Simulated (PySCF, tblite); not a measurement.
# C2H8SeSi: a rotation path, then NMR shifts on frames

How do NMR shifts of C2H8SeSi (`CC[SiH2][SeH]`) change as the atoms move?

Programs: tblite 0.8.0 and PySCF 2.14.0, with density-fitted response routines of our own. Each step states its level of theory. These are calculated values for one molecule in the gas phase, unless marked as measured. Atoms count from 0, in the outputs and in this text.

### Step 1. The molecule as given

12 atoms, charge 0, multiplicity 1; geometry from: GFN2-xTB.

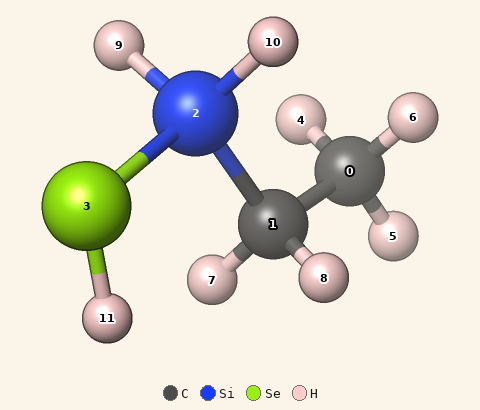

The starting geometry (carbon dark grey, silicon blue, selenium green, hydrogen pink), atoms numbered; sticks join atoms by distance.

### Step 2. The rotation path with GFN2-xTB

Job settings and geometry (Å):

```
{"job": {"kind": "neb", "xc": "GFN2-xTB", "basis": "xTB", "atoms": [0, 1, 2, 3], "turn": 120}, "charge": 0, "multiplicity": 1}
C     -1.708854     0.176552     0.050335
C     -0.263416     0.458954    -0.334580
Si     0.948707    -0.741556     0.502446
Se     3.075939    -0.167224    -0.145458
H     -1.994397    -0.831457    -0.240584
H     -2.383434     0.876618    -0.439470
H     -1.845801     0.268625     1.124906
H     -0.161017     0.392086    -1.420258
H     -0.012224     1.486193    -0.060396
H      0.729547    -2.124840     0.081510
H      0.922854    -0.623514     1.959056
H      2.693293     0.828876    -1.103533
```

Level: GFN2-xTB climbing-image nudged elastic band, gas phase.

Launch:

```sh
> OMP_NUM_THREADS=1 python probes_run.py task.json out
```

The driver reads the jobs from task.json and runs them one after another.

Output:

```text
image   E - E0 / eV
  0       0.0000
  1       0.0087
  2       0.0289
  3       0.0510
  4       0.0634
  5       0.0601
  6       0.0433
  7       0.0237
  8       0.0163
```

The final band, with the dihedral C0–C1–Si2–Se3:

```tsv
image	dihedral (°)	energy (eV)	energy (kcal/mol)
0	-179	0.000	0.0
1	-165	0.009	0.2
2	-150	0.029	0.7
3	-135	0.051	1.2
4	-120	0.063	1.5
5	-105	0.060	1.4
6	-90	0.043	1.0
7	-75	0.024	0.5
8	-60	0.016	0.4
```

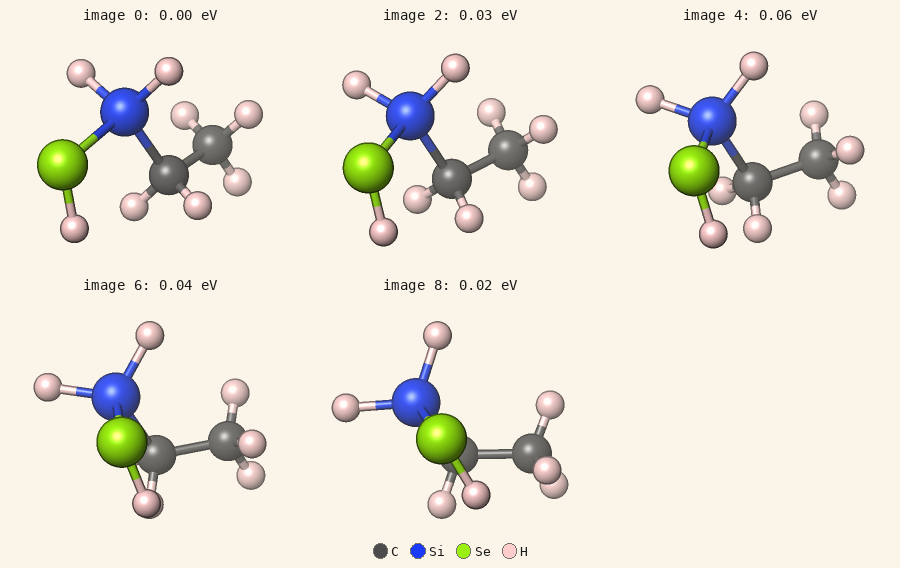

Images along the band.

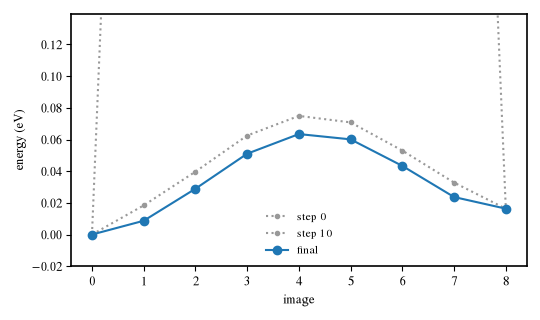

Energy along the band, early and final.

### Step 3. Shielding tensors: image 0, PBE0/pcSseg-1

Job settings and geometry (Å):

```
{"job": {"kind": "nmr", "xc": "PBE0", "basis": "pcSseg-1", "pop": false}, "charge": 0, "multiplicity": 1}
C     -1.708900     0.176600     0.050300
C     -0.263400     0.459000    -0.334600
Si     0.948700    -0.741600     0.502400
Se     3.075900    -0.167200    -0.145500
H     -1.994400    -0.831500    -0.240600
H     -2.383400     0.876600    -0.439500
H     -1.845800     0.268600     1.124900
H     -0.161000     0.392100    -1.420300
H     -0.012200     1.486200    -0.060400
H      0.729500    -2.124800     0.081500
H      0.922900    -0.623500     1.959100
H      2.693300     0.828900    -1.103500
```

With the program's defaults for keys left out, this is: GIAO PBE0/pcSseg-1 NMR shielding, non-relativistic, gas phase.

Output:

```text
coarse grid: 43880 points
cycle   1  E = -2771.2743085362  dE = -9.026e-01  |g| = 7.133e-01  |ddm| = 3.068e+00
cycle   2  E = -2771.2751088692  dE = -8.003e-04  |g| = 4.720e-01  |ddm| = 6.324e-01
cycle   3  E = -2771.3085809468  dE = -3.347e-02  |g| = 1.347e-01  |ddm| = 4.104e-01
cycle   4  E = -2771.3131201563  dE = -4.539e-03  |g| = 2.426e-02  |ddm| = 1.298e-01
cycle   5  E = -2771.3132482053  dE = -1.280e-04  |g| = 4.929e-03  |ddm| = 2.678e-02
cycle   6  E = -2771.3132550783  dE = -6.873e-06  |g| = 1.103e-03  |ddm| = 6.050e-03
final grid: 90392 points
cycle   7  E = -2771.3132289964  dE =  1.958e-08  |g| = 1.214e-03  |ddm| = 1.938e-03
cycle   8  E = -2771.3132288948  dE =  1.016e-07  |g| = 1.377e-03  |ddm| = 2.074e-03
cycle   9  E = -2771.3132292927  dE = -3.979e-07  |g| = 3.496e-05  |ddm| = 1.135e-03
cycle  10  E = -2771.3132292930  dE = -3.174e-10  |g| = 8.842e-06  |ddm| = 4.559e-05
converged SCF energy = -2771.3132292930

GIAO shielding tensors (ppm)
atom      isotropic    diamagn.    paramagn.     s11        s22        s33       span
  0 C      175.159     246.618     -71.459    167.321    168.770    189.386     22.065
  1 C      173.928     253.104     -79.176    161.157    168.070    192.557     31.400
  2 Si     379.566     878.916    -499.349    357.156    363.552    417.991     60.835
  3 Se    2297.585    3000.974    -703.389   1974.892   2235.559   2682.304    707.411
  4 H       30.673      29.878       0.796     25.959     29.017     37.044     11.085
  5 H       30.200      28.781       1.419     24.958     27.558     38.083     13.124
  6 H       30.687      29.878       0.809     25.958     29.031     37.072     11.114
  7 H       30.666      32.208      -1.542     25.176     31.273     35.549     10.373
  8 H       30.602      32.138      -1.536     25.109     31.213     35.485     10.376
  9 H       26.825      28.742      -1.917     22.272     25.650     32.551     10.280
 10 H       26.888      28.736      -1.847     22.522     25.618     32.524     10.002
 11 H       32.150      31.281       0.869     21.507     27.575     47.369     25.862
```

Run time: 10 s. Hardware: 1 thread of Intel Xeon Platinum 8488C, shared host; peak memory 0.65 GiB.

Shifts follow as δ = σ(reference) − σ, with reference shieldings (ppm) from runs at the same level and on the same kind of geometry: 1H TMS 31.72, 13C TMS 186.9, 29Si TMS 349.2, 77Se Me2Se 1758. The references are single molecules in the gas phase. Each atom is listed at this fixed geometry, with no averaging over motion; a spectrum would average atoms that exchange fast.

```tsv
atoms	environment	σ (ppm)	δ (ppm)
C1	sp3 CH2 bonded to Si	173.9	13.0
C0	methyl carbon	175.2	11.8
H9	hydrogen on a silicon bonded to C, Se	26.82	4.89
H10	hydrogen on a silicon bonded to C, Se	26.89	4.83
H5	hydrogen on a methyl carbon	30.20	1.52
H8	hydrogen on an sp3 CH2 bonded to Si	30.60	1.11
H7	hydrogen on an sp3 CH2 bonded to Si	30.67	1.05
H4	hydrogen on a methyl carbon	30.67	1.04
H6	hydrogen on a methyl carbon	30.69	1.03
H11	hydrogen on a selenium bonded to Si	32.15	-0.43
Si2	silicon bonded to C, Se, 2 H	379.6	-30.4
Se3	selenium bonded to Si, H	2298	-539
```

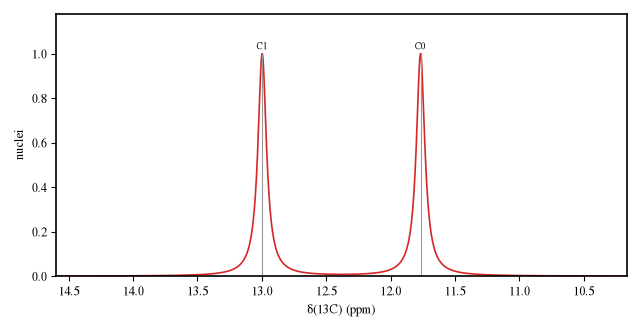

13C lines at the computed shifts, without couplings. Lines are broadened to a width of 0.08 ppm (Lorentzian).

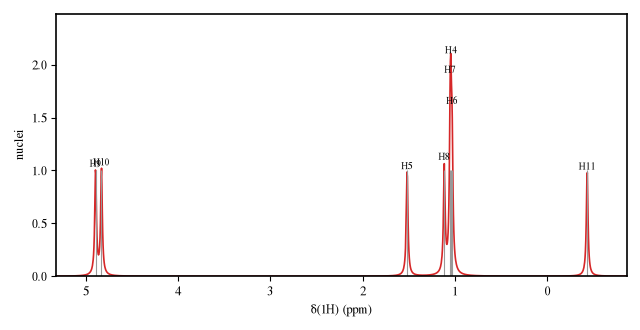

1H lines at the computed shifts, without couplings. Lines are broadened to a width of 0.02 ppm (Lorentzian).

### Step 4. Shielding tensors: image 2, PBE0/pcSseg-1

Job settings and geometry (Å):

```
{"job": {"kind": "nmr", "xc": "PBE0", "basis": "pcSseg-1", "pop": false}, "charge": 0, "multiplicity": 1}
C     -1.663900     0.287400     0.153700
C     -0.289500     0.310000    -0.500800
Si     0.935500    -0.841400     0.392100
Se     3.036800     0.045700     0.134500
H     -2.083100    -0.715300     0.115600
H     -2.350300     0.965100    -0.350800
H     -1.596300     0.587800     1.196600
H     -0.383800     0.005600    -1.544800
H      0.093900     1.333200    -0.508800
H      0.954000    -2.183600    -0.187700
H      0.690000    -0.898400     1.832100
H      2.658000     1.103100    -0.757800
```

With the program's defaults for keys left out, this is: GIAO PBE0/pcSseg-1 NMR shielding, non-relativistic, gas phase.

Output:

```text
coarse grid: 43880 points
cycle   1  E = -2771.2725365365  dE = -9.007e-01  |g| = 7.134e-01  |ddm| = 3.061e+00
cycle   2  E = -2771.2732703805  dE = -7.338e-04  |g| = 4.725e-01  |ddm| = 6.369e-01
cycle   3  E = -2771.3070262815  dE = -3.376e-02  |g| = 1.346e-01  |ddm| = 4.101e-01
cycle   4  E = -2771.3115555315  dE = -4.529e-03  |g| = 2.436e-02  |ddm| = 1.279e-01
cycle   5  E = -2771.3116832892  dE = -1.278e-04  |g| = 4.930e-03  |ddm| = 2.657e-02
cycle   6  E = -2771.3116901558  dE = -6.867e-06  |g| = 1.115e-03  |ddm| = 6.010e-03
final grid: 90392 points
cycle   7  E = -2771.3117246164  dE =  4.364e-08  |g| = 1.264e-03  |ddm| = 2.147e-03
cycle   8  E = -2771.3117244989  dE =  1.174e-07  |g| = 1.453e-03  |ddm| = 2.241e-03
cycle   9  E = -2771.3117249438  dE = -4.449e-07  |g| = 3.542e-05  |ddm| = 1.228e-03
cycle  10  E = -2771.3117249441  dE = -3.452e-10  |g| = 7.804e-06  |ddm| = 4.207e-05
converged SCF energy = -2771.3117249441

GIAO shielding tensors (ppm)
atom      isotropic    diamagn.    paramagn.     s11        s22        s33       span
  0 C      174.037     246.702     -72.665    163.371    171.335    187.405     24.034
  1 C      173.164     253.022     -79.858    153.647    173.377    192.468     38.821
  2 Si     377.180     878.882    -501.702    347.756    368.773    415.010     67.254
  3 Se    2272.802    3001.009    -728.207   1903.228   2232.715   2682.463    779.235
  4 H       30.738      29.758       0.979     26.126     28.802     37.284     11.158
  5 H       30.255      28.855       1.400     25.038     27.533     38.194     13.155
  6 H       30.559      30.134       0.425     25.767     29.355     36.554     10.787
  7 H       30.291      31.673      -1.382     25.470     29.851     35.551     10.081
  8 H       30.906      32.778      -1.873     25.047     31.838     35.833     10.786
  9 H       26.739      28.557      -1.818     22.407     25.220     32.590     10.183
 10 H       27.022      28.873      -1.851     22.797     25.824     32.444      9.648
 11 H       32.145      31.324       0.820     21.511     27.595     47.328     25.817
```

Run time: 10 s. Hardware: 1 thread of Intel Xeon Platinum 8488C, shared host; peak memory 0.83 GiB.

Key values: δ C1 13.8, C0 12.9, Si2 -28.0, Se3 -514, H9 4.98, H10 4.70 ppm.

### Step 5. Nuclear shieldings: image 4, PBE0/pcSseg-1

Job settings and geometry (Å):

```
{"job": {"kind": "nmr", "xc": "PBE0", "basis": "pcSseg-1", "pop": false}, "charge": 0, "multiplicity": 1}
C     -1.563900     0.423300     0.221500
C     -0.335200     0.141700    -0.634000
Si     0.933300    -0.946300     0.286200
Se     2.888900     0.246200     0.435800
H     -2.069300    -0.507400     0.468700
H     -2.268000     1.066100    -0.303800
H     -1.281900     0.915800     1.149500
H     -0.645900    -0.354400    -1.553900
H      0.124800     1.087200    -0.931400
H      1.219500    -2.185400    -0.435000
H      0.528100    -1.230000     1.661700
H      2.470800     1.342600    -0.391200
```

Method: GIAO PBE0/pcSseg-1 NMR shielding, non-relativistic, gas phase.

Output:

```text
coarse grid: 43880 points
cycle   1  E = -2771.2707708450  dE = -9.017e-01  |g| = 7.139e-01  |ddm| = 3.060e+00
cycle   2  E = -2771.2714986408  dE = -7.278e-04  |g| = 4.730e-01  |ddm| = 6.427e-01
cycle   3  E = -2771.3055658613  dE = -3.407e-02  |g| = 1.341e-01  |ddm| = 4.101e-01
cycle   4  E = -2771.3100629981  dE = -4.497e-03  |g| = 2.471e-02  |ddm| = 1.250e-01
cycle   5  E = -2771.3101920813  dE = -1.291e-04  |g| = 4.887e-03  |ddm| = 2.602e-02
cycle   6  E = -2771.3101988034  dE = -6.722e-06  |g| = 1.137e-03  |ddm| = 5.862e-03
final grid: 90392 points
cycle   7  E = -2771.3102168232  dE =  3.883e-08  |g| = 1.311e-03  |ddm| = 2.513e-03
cycle   8  E = -2771.3102166908  dE =  1.324e-07  |g| = 1.518e-03  |ddm| = 2.375e-03
cycle   9  E = -2771.3102171757  dE = -4.850e-07  |g| = 3.734e-05  |ddm| = 1.315e-03
cycle  10  E = -2771.3102171761  dE = -3.829e-10  |g| = 7.998e-06  |ddm| = 4.428e-05
converged SCF energy = -2771.3102171761

GIAO shielding tensors (ppm)
atom      isotropic    diamagn.    paramagn.     s11        s22        s33       span
  0 C      173.331     246.842     -73.511    162.206    172.312    185.476     23.270
  1 C      171.910     252.674     -80.764    149.004    177.167    189.559     40.555
  2 Si     374.130     878.743    -504.613    345.082    367.325    409.984     64.902
  3 Se    2251.207    3001.064    -749.857   1810.798   2221.517   2721.307    910.509
  4 H       30.702      29.871       0.832     26.186     28.635     37.286     11.100
  5 H       30.323      29.004       1.319     25.120     27.532     38.317     13.196
  6 H       30.446      30.326       0.120     25.604     29.789     35.944     10.340
  7 H       30.162      31.342      -1.180     25.339     28.996     36.150     10.812
  8 H       31.047      32.937      -1.890     25.692     31.503     35.945     10.253
  9 H       26.720      28.406      -1.685     22.358     25.048     32.755     10.397
 10 H       27.088      28.849      -1.761     23.376     25.463     32.425      9.049
 11 H       32.121      31.438       0.683     21.521     27.517     47.324     25.803
```

It took 10 s on 1 thread of Intel Xeon Platinum 8488C, shared host; peak memory 0.82 GiB.

Key values: δ C1 15.0, C0 13.6, Si2 -25.0, Se3 -493, H9 5.00, H10 4.63 ppm.

### Step 6. Shielding tensors: image 6, PBE0/pcSseg-1

Job settings and geometry (Å):

```
{"job": {"kind": "nmr", "xc": "PBE0", "basis": "pcSseg-1", "pop": false}, "charge": 0, "multiplicity": 1}
C     -1.415200     0.566800     0.244600
C     -0.394600    -0.023500    -0.721200
Si     0.934100    -1.040100     0.191700
Se     2.645700     0.393100     0.726900
H     -1.939200    -0.230700     0.766700
H     -2.152200     1.170200    -0.282600
H     -0.927300     1.197200     0.985900
H     -0.907900    -0.655600    -1.445300
H      0.079400     0.779600    -1.290900
H      1.478100    -2.101400    -0.652900
H      0.451500    -1.575700     1.462800
H      2.148800     1.519500    -0.011500
```

Method: GIAO PBE0/pcSseg-1 NMR shielding, non-relativistic, gas phase.

Output:

```text
coarse grid: 43880 points
cycle   1  E = -2771.2725042499  dE = -9.026e-01  |g| = 7.142e-01  |ddm| = 3.069e+00
cycle   2  E = -2771.2733594312  dE = -8.552e-04  |g| = 4.726e-01  |ddm| = 6.421e-01
cycle   3  E = -2771.3072133231  dE = -3.385e-02  |g| = 1.339e-01  |ddm| = 4.116e-01
cycle   4  E = -2771.3116936718  dE = -4.480e-03  |g| = 2.521e-02  |ddm| = 1.258e-01
cycle   5  E = -2771.3118289571  dE = -1.353e-04  |g| = 4.838e-03  |ddm| = 2.616e-02
cycle   6  E = -2771.3118355074  dE = -6.550e-06  |g| = 1.142e-03  |ddm| = 5.740e-03
final grid: 90392 points
cycle   7  E = -2771.3118360511  dE =  2.449e-08  |g| = 1.332e-03  |ddm| = 2.776e-03
cycle   8  E = -2771.3118359150  dE =  1.360e-07  |g| = 1.545e-03  |ddm| = 2.451e-03
cycle   9  E = -2771.3118364166  dE = -5.016e-07  |g| = 3.652e-05  |ddm| = 1.350e-03
cycle  10  E = -2771.3118364170  dE = -3.729e-10  |g| = 8.342e-06  |ddm| = 4.446e-05
converged SCF energy = -2771.3118364170

GIAO shielding tensors (ppm)
atom      isotropic    diamagn.    paramagn.     s11        s22        s33       span
  0 C      174.738     247.359     -72.621    163.659    174.062    186.494     22.835
  1 C      173.135     252.315     -79.180    158.717    175.453    185.235     26.518
  2 Si     374.113     878.744    -504.631    353.736    359.844    408.760     55.024
  3 Se    2282.335    3001.241    -718.906   1864.083   2212.378   2770.543    906.459
  4 H       30.652      30.137       0.515     26.162     28.487     37.307     11.145
  5 H       30.313      29.186       1.127     25.164     27.480     38.295     13.131
  6 H       30.375      30.706      -0.330     25.085     30.868     35.173     10.087
  7 H       30.436      31.011      -0.574     25.165     28.630     37.514     12.349
  8 H       31.062      32.392      -1.330     26.789     30.495     35.902      9.114
  9 H       26.711      28.309      -1.598     22.088     24.997     33.049     10.961
 10 H       27.034      28.789      -1.755     23.532     24.882     32.687      9.156
 11 H       32.140      31.677       0.463     21.626     27.484     47.311     25.685
```

Run time: 10 s. Hardware: 1 thread of Intel Xeon Platinum 8488C, shared host; peak memory 0.71 GiB.

This run: δ C1 13.8, C0 12.2, Si2 -25.0, Se3 -524, H9 5.01, H10 4.68 ppm.

### Step 7. NMR shieldings: image 8, PBE0/pcSseg-1

Job settings and geometry (Å):

```
{"job": {"kind": "nmr", "xc": "PBE0", "basis": "pcSseg-1", "pop": false}, "charge": 0, "multiplicity": 1}
C     -1.266100     0.716200     0.210700
C     -0.472200    -0.171300    -0.739700
Si     0.957400    -1.102900     0.104300
Se     2.418100     0.425000     0.997100
H     -1.715900     0.125400     1.005200
H     -2.061700     1.235200    -0.321000
H     -0.623500     1.467100     0.670000
H     -1.141000    -0.904700    -1.190100
H     -0.079800     0.436200    -1.557700
H      1.708800    -1.894500    -0.868400
H      0.490800    -1.919400     1.222900
H      1.786400     1.587100     0.440700
```

Method: GIAO PBE0/pcSseg-1 NMR shielding, non-relativistic, gas phase.

Output:

```text
coarse grid: 43880 points
cycle   1  E = -2771.2744842087  dE = -9.009e-01  |g| = 7.138e-01  |ddm| = 3.068e+00
cycle   2  E = -2771.2752884288  dE = -8.042e-04  |g| = 4.727e-01  |ddm| = 6.395e-01
cycle   3  E = -2771.3089241460  dE = -3.364e-02  |g| = 1.340e-01  |ddm| = 4.122e-01
cycle   4  E = -2771.3134100247  dE = -4.486e-03  |g| = 2.555e-02  |ddm| = 1.288e-01
cycle   5  E = -2771.3135520625  dE = -1.420e-04  |g| = 4.857e-03  |ddm| = 2.723e-02
cycle   6  E = -2771.3135586832  dE = -6.621e-06  |g| = 1.140e-03  |ddm| = 5.824e-03
final grid: 90392 points
cycle   7  E = -2771.3135357110  dE =  2.551e-08  |g| = 1.290e-03  |ddm| = 2.545e-03
cycle   8  E = -2771.3135355911  dE =  1.198e-07  |g| = 1.483e-03  |ddm| = 2.360e-03
cycle   9  E = -2771.3135360452  dE = -4.540e-07  |g| = 3.381e-05  |ddm| = 1.305e-03
cycle  10  E = -2771.3135360455  dE = -3.110e-10  |g| = 8.890e-06  |ddm| = 4.540e-05
converged SCF energy = -2771.3135360455

GIAO shielding tensors (ppm)
atom      isotropic    diamagn.    paramagn.     s11        s22        s33       span
  0 C      176.418     247.668     -71.250    168.835    172.996    187.423     18.588
  1 C      177.251     252.150     -74.899    173.163    176.843    181.747      8.584
  2 Si     375.562     878.774    -503.212    343.267    372.596    410.824     67.557
  3 Se    2325.530    3001.585    -676.055   2029.794   2181.916   2764.882    735.088
  4 H       30.798      30.321       0.477     26.485     28.346     37.562     11.077
  5 H       30.316      29.295       1.022     25.121     27.515     38.313     13.192
  6 H       30.475      31.405      -0.930     24.489     32.131     34.807     10.318
  7 H       30.670      30.692      -0.022     25.320     28.396     38.293     12.973
  8 H       30.936      31.601      -0.665     26.980     28.656     37.172     10.193
  9 H       26.648      28.212      -1.565     21.876     24.928     33.138     11.263
 10 H       26.889      28.579      -1.690     22.885     24.706     33.077     10.192
 11 H       32.103      31.925       0.178     21.428     27.752     47.128     25.700
```

It took 10 s on 1 thread of Intel Xeon Platinum 8488C, shared host; peak memory 0.83 GiB.

This run: δ C0 10.5, C1 9.7, Si2 -26.4, Se3 -567, H9 5.07, H10 4.83 ppm.

### Step 8. Comparing the runs: NMR shifts

Shifts (ppm) of some atoms, chosen among heavy atoms and hydrogens apart, with basis size and wall time:

```tsv
frame	C1	C0	H8	H7	H6	Si2	Se3	functions	time
image 0	13.0	11.8	1.11	1.05	1.03	-30.4	-539	139	10 s
image 2	13.8	12.9	0.81	1.43	1.16	-28.0	-514	139	10 s
image 4	15.0	13.6	0.67	1.56	1.27	-25.0	-493	139	10 s
image 6	13.8	12.2	0.65	1.28	1.34	-25.0	-524	139	10 s
image 8	9.7	10.5	0.78	1.05	1.24	-26.4	-567	139	10 s
```

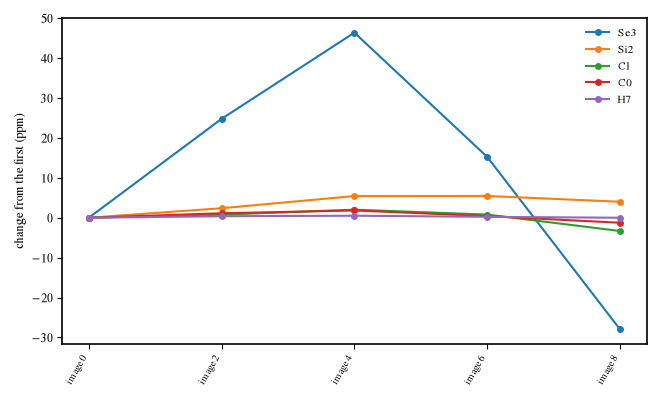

How five of the tabulated atoms move from run to run.

### Step 9. Outcome

```
                                          quantity                                                value
                                           barrier                   0.063 eV (1.5 kcal/mol) at image 4
                             end to end (GFN2-xTB)                                             0.016 eV
   13C shifts against TMS (PBE0/pcSseg-1, image 0)                                       13.0, 11.8 ppm
    1H shifts against TMS (PBE0/pcSseg-1, image 0)  4.89, 4.83, 1.52, 1.11, 1.05, 1.04, 1.03, -0.43 ppm
  29Si shifts against TMS (PBE0/pcSseg-1, image 0)                                            -30.4 ppm
77Se shifts against Me2Se (PBE0/pcSseg-1, image 0)                                             -539 ppm
                         range of the shift of Se3                                     -567 to -493 ppm
```

In words: Along the band the dihedral turns by 119°, and the top (dihedral -120°) lies 1.5 kcal/mol above the start (GFN2-xTB, rough), so at room temperature this motion is fast. Ends this close can change order at a higher level. The top was not checked by a frequency run. Shifts at one fixed geometry are not the observed spectrum, which averages over the motion. In the first frame run (image 0): The widest tensor belongs to Se3: span 707 ppm, with a paramagnetic part of -703 ppm. In ppm, Se3 moves most: its shift spreads over 74 ppm, from -567 (image 8) to -493 (image 4). Spin-orbit coupling is left out, which matters for shieldings and couplings at and beside the heavy atoms.
